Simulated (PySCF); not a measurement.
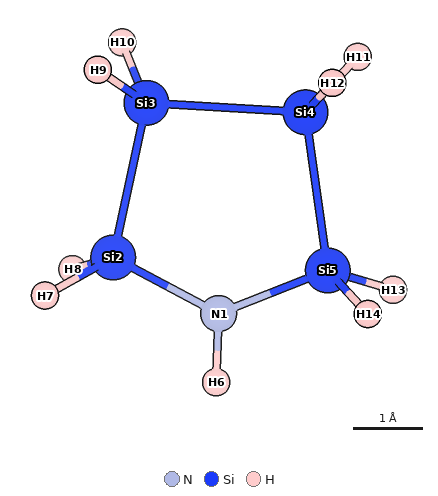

The input geometry of run 1 (ball-and-stick view, seen at a tilt; atoms are numbered from 1 in the order of the input). Bond lengths as drawn: H–N 1.02 Å, H–Si 1.50 Å, N–Si 1.75 Å and Si–Si 2.35 to 2.36 Å.

## What a change does: NMR shielding calculation on Si₄NH₉

System: Si₄NH₉, SMILES N1[SiH2][SiH2][SiH2][SiH2]1.
Method of run 1: GIAO PBE0/STO-3G NMR shielding, non-relativistic, gas phase (PySCF 2.14.0).

The geometry comes from this level: PBE0-D3(BJ)/def2-SVP. Text and figures count atoms from 1; the logs count them from 0 in places.

**The input, run 1**
```
{"job": {"kind": "nmr", "xc": "PBE0", "basis": "STO-3G", "pop": true}, "charge": 0, "multiplicity": 1}
N      0.314214    -1.753703     0.417196
Si    -1.422835    -1.552998     0.337871
Si    -1.743192     0.762034     0.045798
Si     0.495371     1.483406    -0.013134
Si     1.601123    -0.574905     0.285153
H      0.626435    -2.714427     0.547785
H     -2.086097    -2.050130     1.587008
H     -2.013497    -2.335681    -0.796486
H     -2.492340     1.365384     1.191329
H     -2.469660     1.064654    -1.226044
H      0.849301     2.124037    -1.317436
H      0.805060     2.436483     1.097521
H      2.512011    -0.888575    -0.863556
H      2.458590    -0.561101     1.515012
```

The first line tells a small driver script what to run in PySCF; the rest is the geometry in Å.

Command:
```bash
OMP_NUM_THREADS=1 python <driver script> task.json out
```

Hardware: 1 CPU thread, shared host.

**Output (run 1)**
```
coarse grid: 13144 points
cycle   1  E = -1203.4886444892  dE = -4.948e-01  |g| = 5.112e-01  |ddm| = 4.224e+00
cycle   2  E = -1203.4477618400  dE =  4.088e-02  |g| = 6.545e-01  |ddm| = 1.595e+00
cycle   3  E = -1203.5738595542  dE = -1.261e-01  |g| = 2.252e-02  |ddm| = 9.185e-01
cycle   4  E = -1203.5740503307  dE = -1.908e-04  |g| = 9.874e-03  |ddm| = 6.110e-02
cycle   5  E = -1203.5740912640  dE = -4.093e-05  |g| = 9.842e-04  |ddm| = 2.001e-02
cycle   6  E = -1203.5740917051  dE = -4.411e-07  |g| = 2.030e-04  |ddm| = 2.393e-03
final grid: 107048 points
cycle   7  E = -1203.5206274182  dE = -3.329e-06  |g| = 3.404e-03  |ddm| = 1.067e-02
cycle   8  E = -1203.5206270087  dE =  4.094e-07  |g| = 3.648e-03  |ddm| = 1.002e-02
cycle   9  E = -1203.5206311549  dE = -4.146e-06  |g| = 1.975e-04  |ddm| = 5.250e-03
cycle  10  E = -1203.5206311714  dE = -1.656e-08  |g| = 1.277e-05  |ddm| = 3.771e-04
cycle  11  E = -1203.5206311715  dE = -5.548e-11  |g| = 2.086e-06  |ddm| = 2.336e-05
converged SCF energy = -1203.5206311715

GIAO shielding tensors (ppm)
atom      isotropic    diamagn.    paramagn.     s11        s22        s33       span
  0 N      374.627     313.021      61.606    314.526    331.527    477.828    163.301
  1 Si     545.131     870.089    -324.957    480.479    525.705    629.210    148.731
  2 Si     593.942     872.617    -278.675    573.339    590.106    618.380     45.041
  3 Si     593.808     873.012    -279.204    573.198    589.847    618.379     45.181
  4 Si     545.151     870.619    -325.468    480.566    525.711    629.174    148.608
  5 H       36.429      31.270       5.159     21.752     32.861     54.676     32.925
  6 H       30.499      30.768      -0.269     26.228     27.485     37.786     11.558
  7 H       30.506      31.253      -0.747     26.250     27.488     37.781     11.530
  8 H       31.205      31.124       0.081     27.560     27.719     38.336     10.776
  9 H       31.212      31.543      -0.331     27.550     27.743     38.344     10.794
 10 H       31.212      32.057      -0.845     27.565     27.736     38.335     10.770
 11 H       31.203      31.609      -0.406     27.539     27.728     38.343     10.804
 12 H       30.511      31.899      -1.388     26.245     27.496     37.790     11.545
 13 H       30.496      31.476      -0.980     26.235     27.474     37.777     11.542
```

The input of run 2 differs as follows (lines with − go, lines with + come):
```diff
-"basis": "STO-3G"
+"basis": "def2-TZVP"
```

What does this change do to the results?

The total energy of run 2 is 8890.0 kcal/mol lower, which measures the change of settings and not a stability. The HOMO goes from −3.23 to −7.47 eV. The LUMO goes from 6.00 to −0.74 eV. The dipole moment goes from 0.10 to 0.73 D. Of all shieldings, the largest change is that of Si2 and Si5, by −174.3 ppm. The SCF takes 12 iterations against 11. The basis functions go from 50 to 233.

**Output (run 2)**
```
coarse grid: 13144 points
cycle   1  E = -1217.6548954258  dE =  1.917e-02  |g| = 4.393e-01  |ddm| = 2.774e+00
cycle   2  E = -1217.6009268741  dE =  5.397e-02  |g| = 6.480e-01  |ddm| = 6.405e-01
cycle   3  E = -1217.6919701872  dE = -9.104e-02  |g| = 7.021e-02  |ddm| = 4.414e-01
cycle   4  E = -1217.6931117952  dE = -1.142e-03  |g| = 1.128e-02  |ddm| = 5.884e-02
cycle   5  E = -1217.6931398471  dE = -2.805e-05  |g| = 4.405e-03  |ddm| = 1.436e-02
cycle   6  E = -1217.6931465615  dE = -6.714e-06  |g| = 7.192e-04  |ddm| = 4.511e-03
final grid: 107048 points
cycle   7  E = -1217.6877231842  dE = -1.661e-05  |g| = 5.312e-03  |ddm| = 1.710e-02
cycle   8  E = -1217.6877142669  dE =  8.917e-06  |g| = 8.353e-03  |ddm| = 7.397e-03
cycle   9  E = -1217.6877287755  dE = -1.451e-05  |g| = 4.309e-04  |ddm| = 4.747e-03
cycle  10  E = -1217.6877288204  dE = -4.490e-08  |g| = 1.333e-04  |ddm| = 4.852e-04
cycle  11  E = -1217.6877288262  dE = -5.740e-09  |g| = 3.267e-05  |ddm| = 1.350e-04
cycle  12  E = -1217.6877288265  dE = -3.374e-10  |g| = 4.981e-06  |ddm| = 2.700e-05
converged SCF energy = -1217.6877288265

GIAO shielding tensors (ppm)
atom      isotropic    diamagn.    paramagn.     s11        s22        s33       span
  0 N      253.294     306.509     -53.214    209.618    249.594    300.671     91.053
  1 Si     370.813     877.402    -506.589    309.773    342.930    459.737    149.964
  2 Si     458.137     880.048    -421.911    449.316    458.945    466.150     16.834
  3 Si     458.053     880.230    -422.177    449.225    459.041    465.893     16.668
  4 Si     370.847     877.799    -506.951    309.903    342.968    459.671    149.768
  5 H       31.730      27.622       4.108     21.896     29.676     43.617     21.721
  6 H       26.118      28.459      -2.342     22.474     24.195     31.684      9.210
  7 H       26.126      28.725      -2.598     22.460     24.200     31.720      9.260
  8 H       27.714      28.933      -1.220     24.600     24.761     33.780      9.180
  9 H       27.714      29.077      -1.363     24.607     24.747     33.789      9.181
 10 H       27.713      29.306      -1.593     24.602     24.755     33.782      9.180
 11 H       27.714      29.153      -1.439     24.605     24.754     33.784      9.179
 12 H       26.123      29.167      -3.045     22.468     24.195     31.704      9.236
 13 H       26.122      28.942      -2.820     22.469     24.198     31.700      9.231
```

**The two runs side by side**

| quantity | run 1 | run 2 |
| --- | --- | --- |
| outcome | converged | converged |
| total energy (hartree) | −1203.520631 | −1217.687729 |
| HOMO (eV) | −3.23 | −7.47 |
| LUMO (eV) | 6.00 | −0.74 |
| dipole moment (D) | 0.10 | 0.73 |
| shielding of N1 (ppm) | 374.6 | 253.3 |
| shielding of Si2 (ppm) | 545.1 | 370.8 |
| shielding of Si3 (ppm) | 593.9 | 458.1 |
| shielding of Si4 (ppm) | 593.8 | 458.1 |
| shielding of Si5 (ppm) | 545.2 | 370.8 |
| shielding of H6 (ppm) | 36.4 | 31.7 |
| shielding of H13 (ppm) | 30.5 | 26.1 |
| SCF iterations | 11 | 12 |
| basis functions | 50 | 233 |
| wall time (shared host) | 4.3 s | 33 s |

Hardware for the timed runs behind this: one thread of Arm Neoverse V1. The machines were shared with other jobs.
